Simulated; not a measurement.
# Cr2N: candidate structures, part 3 of 4

Which of 2 starting structures gives the lowest energy for Cr2N? Each is relaxed alike.

DFT PBE, scalar-relativistic, plane waves, PAW.

## Step 5: A first look at the start (candidate B)

input.yaml reads:

```yaml
crystal:
  lattice:
    - [3.5075151625, 0.0, 0.0]
    - [-1.7537575812, 3.0375972349, 0.0]
    - [0.0, 0.0, 2.7690911961]
  atoms:
    - { symbol: Cr, position: [0.3333333333, 0.6666666667, 0.5], spin: 3.0 }
    - { symbol: Cr, position: [0.6666666667, 0.3333333333, 0.5], spin: 3.0 }
    - { symbol: "N", position: [0.0, 0.0, 0.0] }
basis:
  ecutwfc: 420
kpoints:
  mp_grid: { grid: [6, 6, 6] }
hamiltonian:
  xc: pbe
scf:
  occupations: { method: gaussian, width: 0.1 }
  lower_state_search: "off"
output:
  forces: true
  stress: true
  eigenvalues: true
  populations: true
magnetization:
  spin_polarized: true
```

The run is started by

```bash
dft run input.yaml --threads 1 --pin off --max-ram 2560MiB --backend cpu --events-out ev --progress --plain --runs-dir out
```

The program printed, shortened:

```text
Warning: RAYON_NUM_THREADS=1 ignored (pool sized by the plan → 1); use --threads N
[...]
Pseudopotentials: kind: paw
Pseudopotential: Cr, paw, valence charge 14, recommended cutoff 420 eV (normal), Cr.paw
Pseudopotential: N, paw, valence charge 5, recommended cutoff 420 eV (normal), N.paw
Functional definition: PBE
[...]
Crystal: 3 atoms, lattice volume = 29.503 Å³
Basis set: ecut = 420 eV, 555 PW (Γ), exchange–correlation on 48×48×40 points (8 copies of the dense FFT grid, shifted against one another)
[...]
WARN: the starting moments were not kept: the SCF closed with an absolute magnetisation of 2.6e-5 μB, where they sum to 6 μB in size (2 sites). That is at most 0.1 of that sum. Measured as dr2_m measures the in/out step, that magnetisation stands 2.9e-10 eV from none, at or under the [...]
  atom   1  Cr    -0.00000000     0.00000000     0.00000000
  atom   2  Cr     0.00000000    -0.00000000     0.00000000
  atom   3  N      0.00000000    -0.00000000     0.00000000
[...]
--- Stress (GPa, compression-positive) ---
       18.669792      -0.000000       0.000000
       -0.000000      18.669792       0.000000
        0.000000       0.000000      -7.423543
  P = ⅓ Tr σ = 9.9720 GPa (99.720 kbar)
--- Band table (eV; the first three rows and the last of 56) ---
[... band rows left out ...]
[...]
--- Löwdin populations: 3 sites ---
  site symbol       q [e]    m [muB]
     0     Cr     13.5252    -0.0000
     1     Cr     13.5252    -0.0000
     2      N      5.8124    -0.0000
  spilling = 0.004153 (of n_electrons = 33.000000)
```

Run time: 4.3 s. Hardware: 1 thread of Arm Neoverse V2, shared host; peak memory 0.29 GiB.

Site by site:

```
atom  Löwdin electrons
 Cr1             13.53
 Cr2             13.53
  N3              5.81
```

From the probe: pressure 10.0 GPa, largest force 0.00 eV/Å, gap on this mesh none (metal). Stress or forces are large, so a loose relaxation on a coarse mesh comes first.

## Step 6: Rough relaxation on the coarse mesh (candidate B)

input.yaml reads:

```yaml
crystal:
  lattice:
    - [3.5075151625, 0.0, 0.0]
    - [-1.7537575812, 3.0375972349, 0.0]
    - [0.0, 0.0, 2.7690911961]
  atoms:
    - { symbol: Cr, position: [0.3333333333, 0.6666666667, 0.5] }
    - { symbol: Cr, position: [0.6666666667, 0.3333333333, 0.5] }
    - { symbol: "N", position: [0.0, 0.0, 0.0] }
basis:
  ecutwfc: 420
kpoints:
  mp_grid: { grid: [6, 6, 6] }
hamiltonian:
  xc: pbe
scf:
  occupations: { method: gaussian, width: 0.1 }
  lower_state_search: "off"
output:
  forces: true
  stress: true
  eigenvalues: true
relax:
  adjacent_minimum: "off"
  f_tol: 0.04
  max_steps: 70
  cell: { stress_tol: 0.4 }
```

The run is started by

```bash
dft run input.yaml --threads 1 --pin off --max-ram 2560MiB --backend cpu --events-out ev --progress --plain --runs-dir out
```

The program printed:

```text
Warning: RAYON_NUM_THREADS=1 ignored (pool sized by the plan → 1); use --threads N
[... 9 set-up lines as earlier in the session ...]
Crystal: 3 atoms, lattice volume = 29.503 Å³
Basis set: ecut = 420 eV, 555 PW (Γ), exchange–correlation on 48×48×40 points (8 copies of the dense FFT grid, shifted against one another)
Bands: 21, of which v1, the nominal top of the filled ones, is band 17 counted from 1 (16 counted from 0)
[... 1 set-up line as earlier in the session ...]
Space group: P6/mmm (ITA 191), of the structure as read, at distance tolerance 3.1e-5 Å
k-points: 28 of 216
[... 8 set-up lines as earlier in the session ...]
SCF iter   1: F=—  HF=-7135.224346 eV  |F-HF|=—  |Δ(HF+E_count)|=         —  Δρ=2.10e-2  dr2=1.54e-1  ethr=1.77e-3  ⟨swp⟩=3.6  Hψ=2022  notcnv=0
preconditioner: auto → none  [metal: Δε(μ)=0.024 eV  Ē_g=5.976 eV  σ=0.100 eV  W_gap=0.14  n_scr=8 (ndim 8)  ℏωp=28.2 eV  f_vac=0.000  D(μ)=2.44/eV (n_scr^D=26)  sad-step TF]
SCF iter   2: F=—  HF=-7135.203817 eV  |F-HF|=—  |Δ(HF+E_count)|=   2.05e-2  Δρ=1.24e-2  dr2=6.72e-2  ethr=4.66e-4  ⟨swp⟩=1.9  Hψ=884  notcnv=0  defer=6
SCF iter   3: F=—  HF=-7135.192619 eV  |F-HF|=—  |Δ(HF+E_count)|=   1.12e-2  Δρ=2.56e-3  dr2=1.58e-3  ethr=2.04e-4  ⟨swp⟩=2.0  Hψ=801  notcnv=0  defer=6
SCF iter   4: F=—  HF=-7135.192253 eV  |F-HF|=—  |Δ(HF+E_count)|=   3.66e-4  Δρ=8.88e-4  dr2=1.38e-4  ethr=4.78e-6  ⟨swp⟩=2.8  Hψ=1006  notcnv=0  defer=6
SCF iter   5: F=—  HF=-7135.192218 eV  |F-HF|=—  |Δ(HF+E_count)|=   3.56e-5  Δρ=2.08e-4  dr2=7.09e-6  ethr=4.19e-7  ⟨swp⟩=2.6  Hψ=1013  notcnv=0  defer=6
SCF iter   6: F=—  HF=-7135.192208 eV  |F-HF|=—  |Δ(HF+E_count)|=   1.03e-5  Δρ=5.80e-5  dr2=5.34e-7  ethr=2.15e-8  ⟨swp⟩=2.2  Hψ=838  notcnv=0  defer=6
SCF iter   7: F=-7135.192208 eV  HF=-7135.192208 eV  |F-HF|=4.43e-9  |Δ(HF+E_count)|=   3.17e-8  Δρ=6.08e-6  dr2=6.14e-9  ethr=3.03e-10  ⟨swp⟩=5.5  Hψ=2326  notcnv=0
SCF 1 converged in 7 iterations: F = -7135.192208 eV  dr2 = 6.14e-9
relax step   1: F+E_penalty+E_count = -7135.19220763 eV  Δ(F+E_penalty+E_count) = +0.000e0 eV  max|allowed force component| = 3.701e-16 eV/Å  Δτ_max = 0.0000 Å  P = +9.972 GPa  Ω = 29.503 Å³  (7 SCF iters, dr2 threshold 1.00e-7 eV, accepted)
Crystal: 3 atoms, lattice volume = 29.758 Å³
Basis set: ecut = 420 eV, 597 PW (Γ), exchange–correlation on 48×48×40 points (8 copies of the dense FFT grid, shifted against one another)
[... 2 set-up lines as earlier in the session ...]
iter 1 solved again at ethr=2.04e-4 eV; its pass at ethr=3.10e-3 eV (dr2=6.73e-2 eV) is discarded
SCF iter   1: F=—  HF=-7135.356162 eV  |F-HF|=—  |Δ(HF+E_count)|=         —  Δρ=1.54e-2  dr2=6.81e-2  ethr=2.04e-4  ⟨swp⟩=1.0  Hψ=3359  notcnv=0
preconditioner: auto → none  [metal: Δε(μ)=0.034 eV  Ē_g=5.738 eV  σ=0.100 eV  W_gap=0.19  n_scr=8 (ndim 8)  ℏωp=28.1 eV  f_vac=0.000  D(μ)=2.65/eV (n_scr^D=26)]
SCF iter   2: F=—  HF=-7135.338600 eV  |F-HF|=—  |Δ(HF+E_count)|=   1.76e-2  Δρ=4.59e-3  dr2=2.89e-3  ethr=2.04e-4  ⟨swp⟩=2.0  Hψ=925  notcnv=0
SCF iter   3: F=—  HF=-7135.338410 eV  |F-HF|=—  |Δ(HF+E_count)|=   1.90e-4  Δρ=1.74e-3  dr2=3.61e-4  ethr=8.75e-6  ⟨swp⟩=2.6  Hψ=964  notcnv=0
SCF iter   4: F=—  HF=-7135.338447 eV  |F-HF|=—  |Δ(HF+E_count)|=   3.71e-5  Δρ=3.47e-4  dr2=9.60e-6  ethr=1.10e-6  ⟨swp⟩=2.2  Hψ=820  notcnv=0
SCF iter   5: F=—  HF=-7135.338429 eV  |F-HF|=—  |Δ(HF+E_count)|=   1.80e-5  Δρ=5.43e-5  dr2=3.77e-7  ethr=2.91e-8  ⟨swp⟩=2.1  Hψ=996  notcnv=0
SCF iter   6: F=-7135.338429 eV  HF=-7135.338429 eV  |F-HF|=2.85e-9  |Δ(HF+E_count)|=   7.49e-8  Δρ=5.95e-6  dr2=5.55e-9  ethr=9.09e-10  ⟨swp⟩=5.2  Hψ=2293  notcnv=0
the search or the solves at the SCF's close seem to have found levels that the self-consistency loop had missed (the run counts 1). By its estimate they hold under 1e-12 electrons; where the run keeps them, the occupations were computed again with them
SCF 2 converged in 6 iterations: F = -7135.338429 eV  dr2 = 5.55e-9
relax step   2: F+E_penalty+E_count = -7135.33842923 eV  Δ(F+E_penalty+E_count) = -1.462e-1 eV  max|allowed force component| = 9.869e-17 eV/Å  Δτ_max = 0.0000 Å  P = +3.863 GPa  Ω = 29.758 Å³  energy of the carried Pulay correction = -3.636e-4 eV  (6 SCF iters, dr2 threshold 3.00e-7 eV, accepted)
Crystal: 3 atoms, lattice volume = 29.985 Å³
iter 1 solved again at ethr=2.63e-5 eV; its pass at ethr=3.10e-3 eV (dr2=8.68e-3 eV) is discarded
SCF iter   1: F=—  HF=-7135.359906 eV  |F-HF|=—  |Δ(HF+E_count)|=         —  Δρ=5.77e-3  dr2=8.80e-3  ethr=2.63e-5  ⟨swp⟩=1.0  Hψ=3283  notcnv=0
preconditioner: auto → none  [metal: Δε(μ)=0.013 eV  Ē_g=5.658 eV  σ=0.100 eV  W_gap=0.07  n_scr=8 (ndim 8)  ℏωp=28.0 eV  f_vac=0.000  D(μ)=3.02/eV (n_scr^D=44)]
SCF iter   2: F=—  HF=-7135.357750 eV  |F-HF|=—  |Δ(HF+E_count)|=   2.16e-3  Δρ=2.02e-3  dr2=4.27e-4  ethr=2.63e-5  ⟨swp⟩=2.0  Hψ=899  notcnv=0
SCF iter   3: F=—  HF=-7135.357742 eV  |F-HF|=—  |Δ(HF+E_count)|=   8.06e-6  Δρ=8.19e-4  dr2=8.21e-5  ethr=1.29e-6  ⟨swp⟩=2.9  Hψ=1082  notcnv=0
SCF iter   4: F=—  HF=-7135.357735 eV  |F-HF|=—  |Δ(HF+E_count)|=   6.45e-6  Δρ=1.12e-4  dr2=1.07e-6  ethr=2.49e-7  ⟨swp⟩=2.2  Hψ=771  notcnv=0
iter 5 did not close the SCF: its close was put off for the readings that it lacked (scf_convergence_deferred on its scf_iter line)
SCF iter   5: F=-7135.357736 eV  HF=-7135.357736 eV  |F-HF|=3.98e-9  |Δ(HF+E_count)|=   9.83e-7  Δρ=2.22e-5  dr2=6.49e-8  ethr=3.24e-9  ⟨swp⟩=2.3  Hψ=1050  notcnv=0
SCF iter   6: F=-7135.357736 eV  HF=-7135.357736 eV  |F-HF|=3.27e-11  |Δ(HF+E_count)|=   1.54e-8  Δρ=2.68e-6  dr2=6.74e-10  ethr=1.97e-10  ⟨swp⟩=2.0  Hψ=1897  notcnv=0
the search or the solves at the SCF's close seem to have found levels that the self-consistency loop had missed (the run counts 1). By its estimate they hold under 1e-12 electrons; where the run keeps them, the occupations were computed again with them
SCF 3 converged in 6 iterations: F = -7135.357736 eV  dr2 = 6.74e-10
relax step   3: F+E_penalty+E_count = -7135.35773634 eV  Δ(F+E_penalty+E_count) = -1.931e-2 eV  max|allowed force component| = 2.591e-16 eV/Å  Δτ_max = 0.0000 Å  P = +1.332 GPa  Ω = 29.985 Å³  energy of the carried Pulay correction = -7.813e-4 eV  (6 SCF iters, dr2 threshold 3.00e-7 eV, accepted)
Crystal: 3 atoms, lattice volume = 30.194 Å³
iter 1 solved again at ethr=3.03e-7 eV; its pass at ethr=3.10e-3 eV (dr2=1.00e-4 eV) is discarded
SCF iter   1: F=—  HF=-7135.358144 eV  |F-HF|=—  |Δ(HF+E_count)|=         —  Δρ=6.63e-4  dr2=8.87e-5  ethr=3.03e-7  ⟨swp⟩=2.0  Hψ=3279  notcnv=0
preconditioner: auto → none  [metal: Δε(μ)=0.011 eV  Ē_g=5.615 eV  σ=0.100 eV  W_gap=0.06  n_scr=8 (ndim 8)  ℏωp=27.9 eV  f_vac=0.000  D(μ)=2.99/eV (n_scr^D=44)]
SCF iter   2: F=—  HF=-7135.358120 eV  |F-HF|=—  |Δ(HF+E_count)|=   2.43e-5  Δρ=1.80e-4  dr2=2.43e-6  ethr=2.69e-7  ⟨swp⟩=2.0  Hψ=943  notcnv=0
SCF iter   3: F=—  HF=-7135.358124 eV  |F-HF|=—  |Δ(HF+E_count)|=   4.62e-6  Δρ=8.78e-5  dr2=8.43e-7  ethr=7.37e-9  ⟨swp⟩=2.0  Hψ=1059  notcnv=0
iter 4 did not close the SCF: its close was put off for the readings that it lacked (scf_convergence_deferred on its scf_iter line)
SCF iter   4: F=-7135.358126 eV  HF=-7135.358126 eV  |F-HF|=1.17e-8  |Δ(HF+E_count)|=   1.78e-6  Δρ=9.36e-6  dr2=1.71e-8  ethr=2.55e-9  ⟨swp⟩=2.0  Hψ=1056  notcnv=0
iter 5 did not close the SCF: its close was put off for the readings that it lacked (scf_convergence_deferred on its scf_iter line)
SCF iter   5: F=-7135.358126 eV  HF=-7135.358126 eV  |F-HF|=3.56e-10  |Δ(HF+E_count)|=   3.12e-9  Δρ=2.02e-6  dr2=6.04e-10  ethr=5.19e-11  ⟨swp⟩=2.0  Hψ=730  notcnv=0
SCF iter   6: F=-7135.358126 eV  HF=-7135.358126 eV  |F-HF|=2.18e-11  |Δ(HF+E_count)|=  2.34e-10  Δρ=4.02e-7  dr2=2.55e-11  ethr=1.83e-12  ⟨swp⟩=1.0  Hψ=1739  notcnv=0
SCF 4 converged in 6 iterations: F = -7135.358126 eV  dr2 = 2.55e-11
relax step   4: F+E_penalty+E_count = -7135.35812624 eV  Δ(F+E_penalty+E_count) = -3.899e-4 eV  max|allowed force component| = 3.701e-16 eV/Å  Δτ_max = 0.0000 Å  P = -0.218 GPa  Ω = 30.194 Å³  energy of the carried Pulay correction = -1.236e-3 eV  (6 SCF iters, dr2 threshold 3.00e-7 eV, accepted)
Basis set: ecut = 420 eV, 597 PW (Γ), exchange–correlation on 50×50×36 points (8 copies of the dense FFT grid, shifted against one another)
Initial wavefunctions: pseudopotential atomic-orbital guess (no wavefunctions were taken with the density)
iter 1 solved again at ethr=3.83e-8 eV; its pass at ethr=3.10e-3 eV (dr2=1.26e-5 eV) is discarded
SCF iter   1: F=—  HF=-7135.361990 eV  |F-HF|=—  |Δ(HF+E_count)|=         —  Δρ=7.57e-4  dr2=7.92e-6  ethr=3.83e-8  ⟨swp⟩=3.0  Hψ=3583  notcnv=0
preconditioner: auto → none  [metal: Δε(μ)=0.011 eV  Ē_g=5.613 eV  σ=0.100 eV  W_gap=0.06  n_scr=8 (ndim 8)  ℏωp=27.9 eV  f_vac=0.000  D(μ)=2.99/eV (n_scr^D=44)]
SCF iter   2: F=—  HF=-7135.362258 eV  |F-HF|=—  |Δ(HF+E_count)|=   2.68e-4  Δρ=3.84e-4  dr2=2.53e-6  ethr=2.40e-8  ⟨swp⟩=2.0  Hψ=832  notcnv=0
SCF iter   3: F=—  HF=-7135.362328 eV  |F-HF|=—  |Δ(HF+E_count)|=   6.99e-5  Δρ=7.03e-5  dr2=5.31e-7  ethr=7.68e-9  ⟨swp⟩=2.0  Hψ=829  notcnv=0
SCF iter   4: F=—  HF=-7135.362329 eV  |F-HF|=—  |Δ(HF+E_count)|=   1.09e-6  Δρ=1.12e-5  dr2=5.14e-9  ethr=1.61e-9  ⟨swp⟩=2.0  Hψ=1005  notcnv=0
iter 5 did not close the SCF: its close was put off for the readings that it lacked (scf_convergence_deferred on its scf_iter line)
SCF iter   5: F=-7135.362329 eV  HF=-7135.362329 eV  |F-HF|=2.72e-10  |Δ(HF+E_count)|=   5.29e-8  Δρ=1.11e-6  dr2=8.92e-11  ethr=1.56e-11  ⟨swp⟩=2.0  Hψ=762  notcnv=0
SCF iter   6: F=-7135.362329 eV  HF=-7135.362329 eV  |F-HF|=9.09e-13  |Δ(HF+E_count)|=  2.88e-10  Δρ=1.44e-7  dr2=2.92e-12  ethr=1.00e-12  ⟨swp⟩=2.0  Hψ=1662  notcnv=0
SCF 5 converged in 6 iterations: F = -7135.362329 eV  dr2 = 2.92e-12
relax step   5: F+E_penalty+E_count = -7135.36232880 eV  Δ(F+E_penalty+E_count) = -4.203e-3 eV  max|allowed force component| = 3.454e-16 eV/Å  Δτ_max = 0.0000 Å  P = +0.063 GPa  Ω = 30.194 Å³  stress off target by 3.29e-1 GPa  SCF on the basis re-selected at this cell (its energy is not comparable with the rows above)  (6 SCF iters)
basis re-selected at this cell: Δ(F+E_penalty+E_count) = -4.203e-3 eV, ΔP = +0.281 GPa vs the last step (what re-selecting the basis moved, of the pressure what is left beyond the Pulay correction that the steps carried, after the strain that the cell walked since its last selection, with what the two solves' SCF thresholds leave and, on support functions, any second-order correction that the steps lacked; it is no measure of the basis error at this ecutwfc). The dense FFT grid was sized anew with the basis: this SCF ran on 25×25×18 points, the steps before it on 24×24×20, so part of this shift can come from that change (see relax.cell in the input reference). This SCF's stress stands 3.29e-1 GPa from its target on what of the cell is left free (relax.cell.stress_tol is 4.00e-1 GPa) and its largest allowed force component is 3.45e-16 eV/Å (relax.f_tol is 4.00e-2 eV/Å): within both
SCF converged after 6 iterations
Free energy (F): -7135.362329 eV
Harris-Foulkes:  -7135.362329 eV  (|F-HF|=9.09e-13)
Internal energy: -7135.347356 eV  (E = F + TS)
E sigma→0 (E₀):  -7135.354842 eV
Entropy (-TS):   -0.014973 eV (-4.991 meV/atom)
Fermi energy:    17.230671 eV
--- Per-component energies (eV) ---
  E_band       = -298.009398
  E_kinetic    = 820.180411
  E_local      = -2826.035423  (includes V_loc(G=0)·N_el)
  E_nonlocal   = 213.877924
  E_hartree    = 1218.180641
  E_xc         = -338.201566
  E_vxc        = -431.178374  (∫ρ·V_xc dr)
  E_paw        = -2524.555001  (= ΣΔE_a)
  E_vpaw       = -511.216006  (= ΣTr[D̂ρ^β])
  E_aug_tail   = 0.000812  (compensation charges beyond the density's cutoff)
  E_ewald      = -3698.795154
  E_smearing   = -0.014973  (= −TS)
  E_closure    = 0.000000  (closes the sum)
  Σ components = -7135.362329   (vs F -7135.362329, Δ=0.00e0)
--- Forces (eV/Å), atoms counted from 1 ---
  atom   1  Cr     0.00000000    -0.00000000    -0.00000000
  atom   2  Cr    -0.00000000     0.00000000     0.00000000
  atom   3  N      0.00000000    -0.00000000     0.00000000
  max |Σ_I F_I| component: 1.85e-16 eV/Å
--- Stress (GPa, compression-positive) ---
        0.259123       0.000000       0.000000
        0.000000       0.259123      -0.000000
        0.000000      -0.000000      -0.329132
  P = ⅓ Tr σ = 0.0630 GPa (0.630 kbar)
--- Band table (eV; the first three rows and the last of 28) ---
  k-point 0: bands = ["-54.3989", "-53.7288", "-26.2513", "-26.2513", "-25.5489", "-25.1354", "-24.7454", "-24.7454", "1.6476", "12.5414", "12.5414", "13.8232", "16.6898", "16.6898", "16.8240", "17.0244", "17.0244", "17.0569", "17.1087", "19.3848", "19.3848"]
  k-point 1: bands = ["-54.3864", "-53.7186", "-26.2387", "-26.2387", "-25.6556", "-25.2170", "-24.7374", "-24.7374", "2.0314", "12.8088", "12.8088", "13.7704", "15.6265", "15.9952", "15.9952", "17.0681", "17.0681", "17.5867", "18.4055", "18.5461", "18.5461"]
  k-point 2: bands = ["-54.3613", "-53.6980", "-26.2135", "-26.2135", "-25.8654", "-25.3783", "-24.7215", "-24.7215", "2.9640", "11.6957", "13.4822", "13.4822", "14.9211", "14.9211", "17.0192", "17.1336", "17.1336", "17.3973", "17.3973", "19.3153", "19.4126"]
  k-point 27: bands = ["-54.0248", "-54.0248", "-26.4150", "-25.7131", "-25.7131", "-25.4543", "-25.4543", "-24.4800", "3.5860", "11.1362", "12.1000", "12.1000", "15.1159", "16.1104", "16.1104", "16.2216", "19.1029", "19.1029", "19.2708", "19.4128", "19.4128"]
--- Relaxed structure (4 steps of the walk, 4 accepted, 1 SCFs on fresh bases) ---
  F+E_penalty+E_count = -7135.36232880 eV   max|allowed force component| = 3.454e-16 eV/Å   (the final SCF, on the basis selected at the relaxed cell)
  cell:  # Å, volume = 30.1936 Å³
    - [3.646773293818817, -3.001355805315572e-11, 0.0]
    - [-1.823386646883416, 3.158198314304755, 0.0]
    - [0.0, 0.0, 2.6215998328580565]
  atoms:
    - { symbol: Cr, position: [0.33333333333333337, 0.6666666666666667, 0.5] }
    - { symbol: Cr, position: [0.6666666666666666, 0.3333333333333333, 0.5] }
    - { symbol: N, position: [-5.014327566520584e-35, 3.698512499620442e-35, 0.0] }
```

Wall time 5.7 s (1 thread of Arm Neoverse V2, shared host); peak memory 0.3 GiB.

Step by step:

```
step  energy from step 1 (eV/cell)  largest force component (eV/Å)  pressure (GPa)  volume (Å³)
   1                        0.0000                          0.0000            9.97        29.50
   2                       -0.1462                          0.0000            3.86        29.76
   3                       -0.1655                          0.0000            1.33        29.99
   4                       -0.1659                          0.0000           -0.22        30.19
   5                       -0.1701                          0.0000            0.06        30.19
```

Step 1 is the start. Step 5 repeats the geometry before it on a plane-wave basis chosen anew for that cell, so its energy need not be comparable with the rows above.

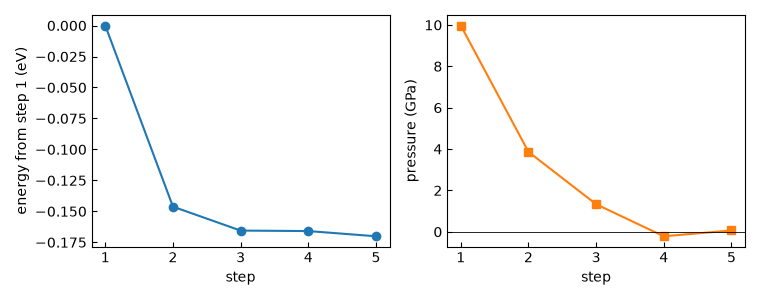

Energy and pressure along the relaxation.

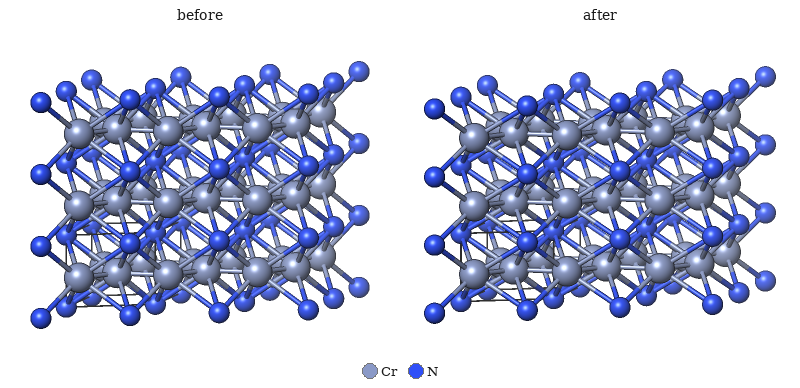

Before and after, at one scale.

|  | before | after | change |
| --- | --- | --- | --- |
| a (Å) | 3.508 | 3.647 | +4.0 % |
| b (Å) | 3.508 | 3.647 | +4.0 % |
| c (Å) | 2.769 | 2.622 | -5.3 % |
| volume (Å³/atom) | 9.83 | 10.06 | +2.3 % |
| shortest distance (Å) | 2.025 | 2.105 | +4.0 % |
| space group (0.01 Å) | P6/mmm | P6/mmm | same |

Forces and stress were held to the start's 24 operations: a distortion of lower symmetry was not tested.

(Part 3 of 4 ends here.)
